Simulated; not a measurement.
# Single-point calculation, with input and output: Ag3Cl2

System: Ag3Cl2 (5 atoms in the cell).
Method: DFT PBE, scalar-relativistic, plane waves, PAW, no spin polarisation.

The structure was built on a prototype by a generator; it need not be a known phase. It belongs to a series of runs on one base structure; here: anti-A-type sesquioxide type (P-3m1, No. 164). Figures and captions count atoms from 1; the log counts them from 0 in places.

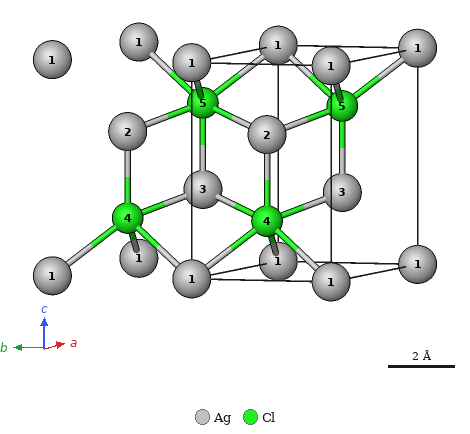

**Figure 1.** The structure as given in the input (ball-and-stick view of the cell of the calculation, repeated 1 × 2 × 1, seen at an oblique angle; atoms are numbered from 1 in the order of the input). Near neighbours in the crystal (not all of them lie inside the picture): Ag has 6 Cl at 2.98 Å; Ag has 4 Cl at 2.60 to 2.68 Å; Cl has 7 Ag at 2.60 to 2.98 Å.

### The input
```yaml
crystal:
  lattice:
    - [4.3115154, 0.0, 0.0]
    - [-2.1557577, 3.7338818652, 0.0]
    - [0.0, 0.0, 6.7080176147]
  atoms:
    - { symbol: Ag, position: [0.0, 0.0, 0.0] }
    - { symbol: Ag, position: [0.3333333333, 0.6666666667, 0.645] }
    - { symbol: Ag, position: [0.6666666667, 0.3333333333, 0.355] }
    - { symbol: Cl, position: [0.3333333333, 0.6666666667, 0.245] }
    - { symbol: Cl, position: [0.6666666667, 0.3333333333, 0.755] }
basis:
  ecutwfc: 420
kpoints:
  mp_grid: { grid: [6, 6, 4] }
hamiltonian:
  xc: pbe
scf:
  occupations: { method: gaussian, width: 0.1 }
  lower_state_search: "off"
output:
  forces: true
  stress: true
  eigenvalues: true
```

Run on 1 thread of AMD EPYC (Zen 5), 128 GiB of memory available, shared host.

Launched with:
```bash
dft run input.yaml --threads 1 --pin off --max-ram 2560MiB --backend cpu --events-out ev --progress --plain --runs-dir out
```

### Log
```
Engine: dft, x86_64-unknown-linux-gnu
Pseudopotentials: kind: paw
Pseudopotential: Ag, paw, valence charge 19, recommended cutoff 420 eV (normal), Ag.paw
Pseudopotential: Cl, paw, valence charge 7, recommended cutoff 420 eV (normal), Cl.paw
Functional definition: PBE
  parameter kappa = 0.804
  parameter beta = 0.06672455060314922
  exchange = pbe_x(kappa = kappa, mu = beta*pi^2/3)
  correlation = pbe_c(beta = beta)
Crystal: 5 atoms, lattice volume = 107.990 Å³
Basis set: ecut = 420 eV, 2129 PW (Γ), exchange–correlation on 60×60×90 points (8 copies of the dense FFT grid, shifted against one another)
Bands: 43, of which v1, the nominal top of the filled ones, is band 36 counted from 1 (35 counted from 0)
Symmetry: 12 space group operations
Space group: P-3m1 (ITA 164), of the structure as read, at distance tolerance 4.8e-5 Å
k-points: 24 of 144
Non-local potential: Ag, projectors of the file, l = 0: 3, l = 1: 2, l = 2: 2, l = 3: 1
Non-local potential: Cl, projectors of the file, l = 0: 2, l = 1: 2, l = 2: 2
PAW form: soft (Blöchl's): semilocal exchange-correlation on the pseudo side does not see the compensation charge
PAW one-centre angular grid: Ag, 590 points (default); XC on 64 Gauss nodes
PAW one-centre angular grid: Cl, 110 points (default); XC on 64 Gauss nodes
Initial density: superposition of atomic densities (neutral atoms: chi_scale 0, normalization atom), corrected by the library's trained network
Initial wavefunctions: pseudopotential atomic-orbital guess
Functional: x = pbe(κ = 0.804, μ = 0.2195149727645171), c = pbe(β = 0.06672455060314922)
SCF iter   1: F=—  HF=-24930.508428 eV  |F-HF|=—  |Δ(HF+E_count)|=         —  Δρ=2.64e-3  dr2=3.01e-2  ethr=1.77e-3  ⟨swp⟩=7.5  Hψ=3719  notcnv=0
preconditioner: auto → LDOS  [metal: Δε(μ)=0.075 eV  Ē_g=9.514 eV  σ=0.100 eV  W_gap=0.37  n_scr=34 (ndim 8)  ℏωp=24.5 eV  f_vac=0.052  D(μ)=1.28/eV (n_scr^D=2)  β→1.0]
SCF iter   2: F=—  HF=-24930.505697 eV  |F-HF|=—  |Δ(HF+E_count)|=   2.73e-3  Δρ=2.11e-3  dr2=4.60e-3  ethr=4.24e-5  ⟨swp⟩=2.0  Hψ=1636  notcnv=0  defer=9
SCF iter   3: F=—  HF=-24930.505862 eV  |F-HF|=—  |Δ(HF+E_count)|=   1.65e-4  Δρ=1.74e-3  dr2=4.50e-3  ethr=6.48e-6  ⟨swp⟩=2.0  Hψ=1800  notcnv=0  defer=9
SCF iter   4: F=—  HF=-24930.504810 eV  |F-HF|=—  |Δ(HF+E_count)|=   1.05e-3  Δρ=2.08e-4  dr2=1.15e-4  ethr=6.33e-6  ⟨swp⟩=2.1  Hψ=1620  notcnv=0  defer=9
SCF iter   5: F=—  HF=-24930.504800 eV  |F-HF|=—  |Δ(HF+E_count)|=   9.74e-6  Δρ=1.04e-4  dr2=1.25e-5  ethr=1.62e-7  ⟨swp⟩=2.0  Hψ=1512  notcnv=0  defer=9
SCF iter   6: F=—  HF=-24930.504813 eV  |F-HF|=—  |Δ(HF+E_count)|=   1.26e-5  Δρ=1.88e-5  dr2=3.50e-7  ethr=1.76e-8  ⟨swp⟩=2.0  Hψ=1518  notcnv=0  defer=9
SCF iter   7: F=—  HF=-24930.504813 eV  |F-HF|=—  |Δ(HF+E_count)|=   4.61e-7  Δρ=1.34e-5  dr2=1.57e-7  ethr=1.41e-10  ⟨swp⟩=8.7  Hψ=4256  notcnv=0
SCF iter   8: F=-24930.504813 eV  HF=-24930.504813 eV  |F-HF|=5.58e-9  |Δ(HF+E_count)|=   3.57e-9  Δρ=2.53e-6  dr2=6.43e-9  ethr=1.41e-10  ⟨swp⟩=4.0  Hψ=3352  notcnv=0
SCF 1 converged in 8 iterations: F = -24930.504813 eV  dr2 = 6.43e-9
  greatest PAW one-centre occupation: 1.000 electrons in one spin orbital (limit 2), on the Ag atom at site 2 (counted from 0), in its partial waves of l = 0
SCF converged after 8 iterations
Free energy (F): -24930.504813 eV
Harris-Foulkes:  -24930.504813 eV  (|F-HF|=5.58e-9)
Internal energy: -24930.498046 eV  (E = F + TS)
E sigma→0 (E₀):  -24930.501430 eV
Entropy (-TS):   -0.006767 eV (-1.353 meV/atom)
Fermi energy:    10.787327 eV
--- Per-component energies (eV) ---
  E_band       = -1057.241372
  E_kinetic    = 1908.155216
  E_local      = -9387.626529  (includes V_loc(G=0)·N_el)
  E_nonlocal   = 306.239449
  E_hartree    = 4149.728068
  E_xc         = -765.060028
  E_vxc        = -943.475634  (∫ρ·V_xc dr)
  E_paw        = -13032.055011  (= ΣΔE_a)
  E_vpaw       = -1239.996197  (= ΣTr[D̂ρ^β])
  E_aug_tail   = 0.001122  (compensation charges beyond the density's cutoff)
  E_ewald      = -8109.880332
  E_smearing   = -0.006767  (= −TS)
  E_closure    = 0.000000  (closes the sum)
  Σ components = -24930.504813   (vs F -24930.504813, Δ=0.00e0)
--- Forces (eV/Å), atoms counted from 1 ---
  atom   1  Ag    -0.00000000     0.00000000     0.00000000
  atom   2  Ag     0.00000000    -0.00000000     0.09938578
  atom   3  Ag     0.00000000     0.00000000    -0.09938578
  atom   4  Cl     0.00000000    -0.00000000    -0.58969356
  atom   5  Cl     0.00000000     0.00000000     0.58969356
  max |Σ_I F_I| component: 2.20e-17 eV/Å
--- Stress (GPa, compression-positive) ---
        5.280440       0.000000      -0.000000
       -0.000000       5.280440       0.000000
        0.000000       0.000000       4.188363
  P = ⅓ Tr σ = 4.9164 GPa (49.164 kbar)
--- Band table (eV; the first three rows and the last of 24) ---
  k-point 0: bands = ["-81.3220", "-81.3197", "-81.0352", "-44.8515", "-44.8474", "-44.8474", "-44.8373", "-44.8360", "-44.8360", "-44.5663", "-44.5543", "-44.5543", "-6.6163", "-6.3779", "3.7897", "4.0288", "4.0288", "4.0638", "4.0638", "4.5034", "5.5984", "5.5984", "6.2477", "6.5379", "6.5379", "6.6004", "6.6004", "6.6205", "6.6205", "6.6793", "7.9516", "8.0215", "8.0215", "8.2117", "8.2586", "8.2586", "10.9394", "13.5436", "15.4723", "15.4723", "16.4103", "16.4103", "17.4206"]
  k-point 1: bands = ["-81.3220", "-81.3197", "-81.0352", "-44.8516", "-44.8474", "-44.8474", "-44.8372", "-44.8360", "-44.8360", "-44.5663", "-44.5543", "-44.5543", "-6.5816", "-6.4129", "3.7082", "3.9020", "3.9020", "4.2008", "4.2008", "4.5226", "5.6809", "5.6809", "6.2784", "6.2898", "6.2898", "6.4868", "6.4868", "6.6143", "6.8729", "6.8729", "7.6937", "7.9979", "7.9979", "8.3297", "8.3297", "8.9518", "10.7345", "13.6043", "15.0915", "15.0915", "15.9658", "16.5793", "16.5793"]
  k-point 2: bands = ["-81.3220", "-81.3197", "-81.0352", "-44.8516", "-44.8474", "-44.8474", "-44.8372", "-44.8360", "-44.8360", "-44.5663", "-44.5543", "-44.5543", "-6.4979", "-6.4968", "3.6411", "3.8454", "3.8454", "4.2681", "4.2681", "4.5196", "5.8053", "5.8053", "6.1094", "6.1094", "6.3869", "6.4102", "6.4102", "6.4782", "6.9791", "6.9791", "7.6545", "7.9811", "7.9811", "8.3940", "8.3940", "9.9429", "10.0393", "13.9623", "14.7602", "14.8231", "14.8231", "16.6132", "16.6132"]
  k-point 23: bands = ["-81.3208", "-81.3208", "-81.0351", "-44.8517", "-44.8517", "-44.8495", "-44.8348", "-44.8348", "-44.8347", "-44.5662", "-44.5546", "-44.5546", "-6.3562", "-6.3562", "3.8107", "3.8107", "3.8883", "4.4292", "4.4292", "4.5031", "5.7061", "5.9086", "6.0184", "6.0184", "6.1341", "6.4354", "6.4354", "6.5823", "6.5823", "6.6769", "7.0076", "7.0076", "7.4892", "7.7811", "7.7811", "12.0983", "12.8805", "12.8805", "14.1155", "14.1155", "14.2311", "16.7973", "17.8313"]
```

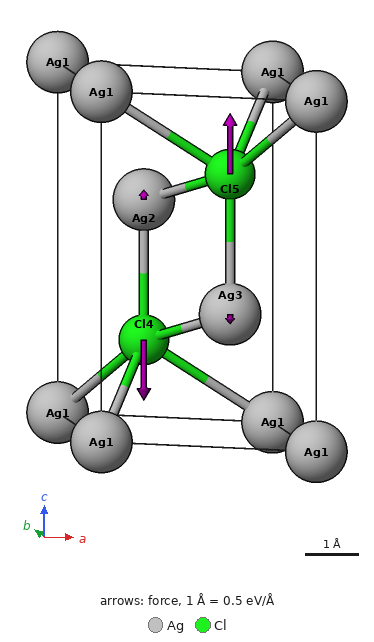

**Figure 2.** Forces on the atoms as pink arrows (ball-and-stick view of the cell of the calculation, seen slightly off an axis; atoms are numbered from 1 in the order of the input). The largest act on Cl4, Cl5 (0.59 eV/Å). The geometry is not a stationary point of this energy.

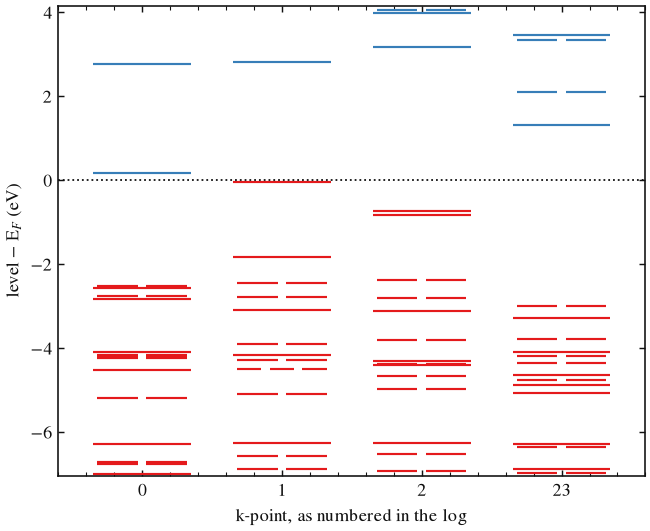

**Figure 3.** Kohn–Sham levels near the Fermi level (dotted) at the few k-points that the log prints; levels within 0.02 eV of each other stand side by side. The system is metallic on the full mesh.

### Key numbers

- outcome: converged
- space group (tolerance 0.01 Å): P-3m1 (164)
- electrons treated: 71
- free energy: −24930.5048 eV
- Fermi energy: 10.787 eV
- gap on the k-point mesh: none (metallic)
- pressure: 4.92 GPa
- largest force (length of the vector): 0.590 eV/Å
- wall time: 2.1 s
- peak memory: 0.45 GiB

### Remarks

The cell holds an odd number of electrons but the run has no spin polarisation, so it comes out as a metal.
